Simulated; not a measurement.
SiNH6Cl: several calculations on one system

**1. Relaxation**

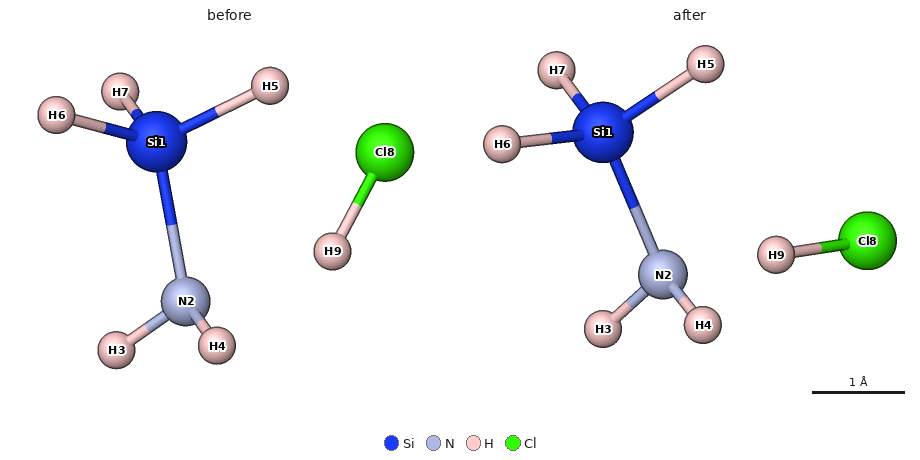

The structure of SiNH6Cl before (left) and after (right) a relaxation, at one scale.

A ball-and-stick model, seen from a free direction.

The run was meant to prepare an end point of a later path (reaction) calculation, from a guessed geometry; whether the relaxed structure still is that end point isn't judged here.

Method: RKS PBE0/6-31G* in the program. (no spin polarisation; force threshold 0.03 eV/Å; at most 50 steps)

Question: What changed between the two?

Answer: The largest move after the best rigid fit is that of Cl8, 1.02 Å. Largest moves by element: Cl 1.02 Å, H 0.46 Å, N 0.39 Å, Si 0.22 Å. Among the contacts that change: Si1–N2 1.794 → 1.772 Å, Cl8–H9 1.335 → 1.355 Å, Si1–H6 1.496 → 1.491 Å. After 8 accepted moves (9 points after the start) the energy has fallen by 0.316 eV. The largest force component goes from 0.87 to 0.012 eV/Å. The line search rejected the trial step at point 8 of the run, counted from 0. The run took 29 s on 1 thread of Arm Neoverse V1, with other jobs on the host, peak memory 0.13 GiB.

Limits of the set-up: the start holds two separate molecules, 2.2 Å apart at their closest, whose relative position is a soft coordinate and is computed without a dispersion correction.

**2. Relaxation**

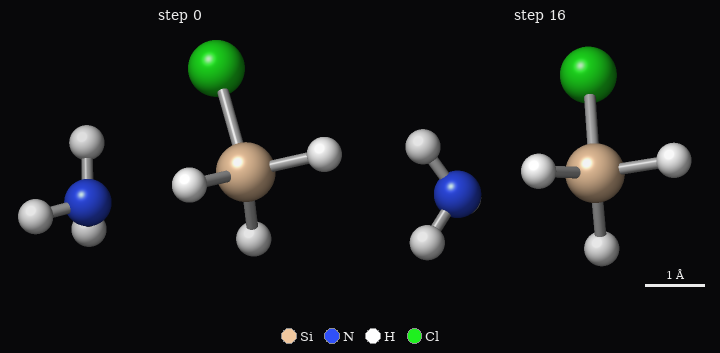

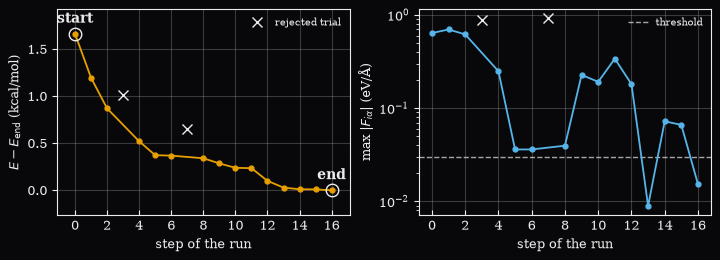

First and last geometry of a relaxation of SiNH6Cl, with the history of the run. A ball-and-stick model, seen at a tilt.

The run was meant to prepare an end point of a later path (reaction) calculation, from a guessed geometry; whether the relaxed structure still is that end point isn't judged here.

Level of theory: RKS PBE0/6-31G*.

Input
```yaml
crystal:
  periodic: [false, false, false]
  atoms:
    - { symbol: Si, position_ang: [0.438258, -0.266793, -0.463037] }
    - { symbol: "N", position_ang: [-0.24729, -0.202233, 2.474819] }
    - { symbol: H, position_ang: [-1.117675, -0.428982, 2.947776] }
    - { symbol: H, position_ang: [0.197379, 0.532718, 3.018046] }
    - { symbol: H, position_ang: [0.83798, -0.317683, -1.896769] }
    - { symbol: H, position_ang: [0.63384, 1.112771, 0.032529] }
    - { symbol: H, position_ang: [-0.94361, -0.777811, -0.335091] }
    - { symbol: Cl, position_ang: [1.791539, -1.589828, 0.481345] }
    - { symbol: H, position_ang: [0.36678, -1.032059, 2.553682] }
basis:
  gaussian: { orbitals: "6-31G*" }
hamiltonian:
  xc: pbe0
relax:
  f_tol: 0.03
  max_steps: 50
```

Command:
```bash
dft run input.yaml --threads 1 --pin off --max-ram 2048MiB --backend cpu --events-out ev --progress --plain --runs-dir out
```

**Read the history and describe the run.**

It converged. The largest move after the best rigid fit is that of H3, 0.70 Å. Largest moves by element: H 0.70 Å, Cl 0.38 Å, N 0.23 Å, Si 0.21 Å. Near-neighbour distances that change, for instance: Si1–N2 3.017 → 2.610 Å, Si1–Cl8 2.115 → 2.089 Å, N2–H9 1.035 → 1.017 Å, Si1–H5 1.489 → 1.497 Å. Among the angles between lasting bonds that change: H5–Si1–H6 108.6° → 105.1°, H6–Si1–Cl8 110.4° → 113.8°, H5–Si1–Cl8 103.7° → 100.5°. The energy falls by 1.66 kcal/mol in 14 accepted moves (16 points after the start). The largest force component goes from 0.64 to 0.015 eV/Å. The line search rejected the trial steps at points 3, 7 of the run, counted from 0. The forces were under the threshold at step 13 (counted from 0), but the run went on from there. The run took 48 s on 1 thread of Arm Neoverse V1, on a shared host, peak memory 0.13 GiB.

Limits of the set-up: the start holds two separate molecules, 2.6 Å apart at their closest, whose relative position is a soft coordinate and is computed without a dispersion correction.

**3. Path**

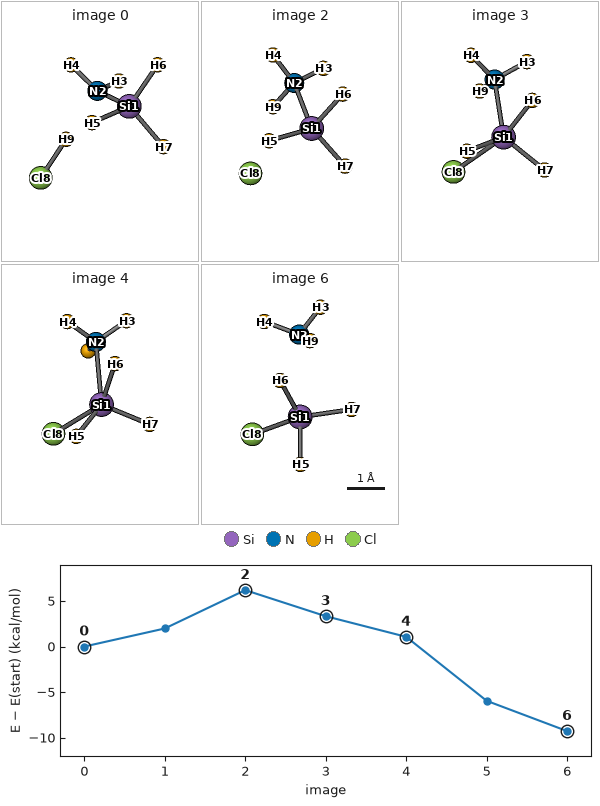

A nudged-elastic-band calculation for SiNH6Cl. Images are numbered from 0 (start) to 6 (end). Style: ball-and-stick. Shown from a free direction.

Computed with an electronic-structure code, RKS PBE0/6-31G*. Set-up: 5 movable images; climbing image; force threshold 0.05 eV/Å; iteration limit 60; starting path through a guess of the saddle point.

Q: Describe the mechanism and the energy profile.

A: Forward barrier 6.2 kcal/mol, backward barrier 15.5 kcal/mol, with image 2 at the top; the reaction energy is −9.3 kcal/mol. Breaking: Cl8–H9 (1.35 → 1.92 at the top → 3.09 Å), Si1–N2 (1.77 → 1.89 at the top → 2.61 Å). Forming: N2–H9 (1.68 → 1.08 at the top → 1.02 Å), Si1–Cl8 (4.04 → 2.84 at the top → 2.09 Å). The band converged in 18 iterations, with a climbing image at the top. At the top, the vibrational analysis gives one imaginary mode (133i cm⁻¹), as a transition state must have.
